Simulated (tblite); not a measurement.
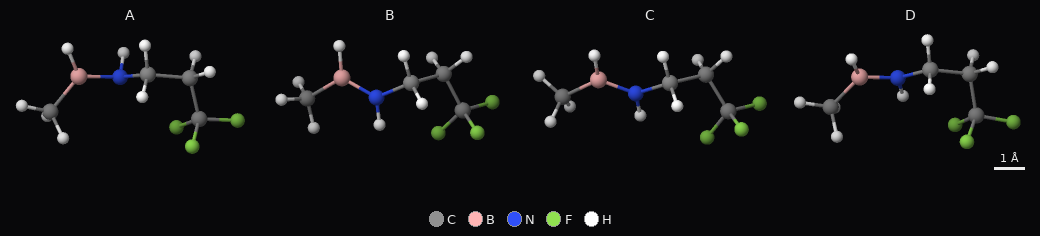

4 geometries from one relaxation of C4H9BF3N, in shuffled order. Style: ball-and-stick. Shown at a tilt.

These are results of GFN2-xTB geometry optimisation, gas phase (tblite), not measurements. 

Question: Put them in the order of the run, from the start to the converged end.

Answer: A, D, C, B. They are steps 0, 32, 106, 206, at +35.2 kcal/mol, +7.45 kcal/mol, +1.23 kcal/mol relative to the last. The atom that moves furthest after the best rigid fit is an H atom (2.72 Å). Largest moves by element: H 2.72 Å, N 1.12 Å, F 1.00 Å, C 0.58 Å, B 0.19 Å. Near-neighbour distances that change, for instance: B–N 1.513 → 1.384 Å, C–F 1.386 → 1.342 Å, H–N 1.045 → 1.010 Å, C–C 1.542 → 1.514 Å. Bond angles that change, for instance: B–N–C 110.7° → 127.2°, B–N–H 107.4° → 119.8°, B–C–H 108.9° → 113.3°. Groups turn about B–C by about 60°. Over 206 geometry steps the energy falls by 35.2 kcal/mol.

The GFN2-xTB geometry optimisation behind this (18 atoms in its input) took 6.8 s of wall time on one thread of Intel Xeon at 2.5 GHz, with a peak memory of 0.18 GiB. The host was shared with other jobs.
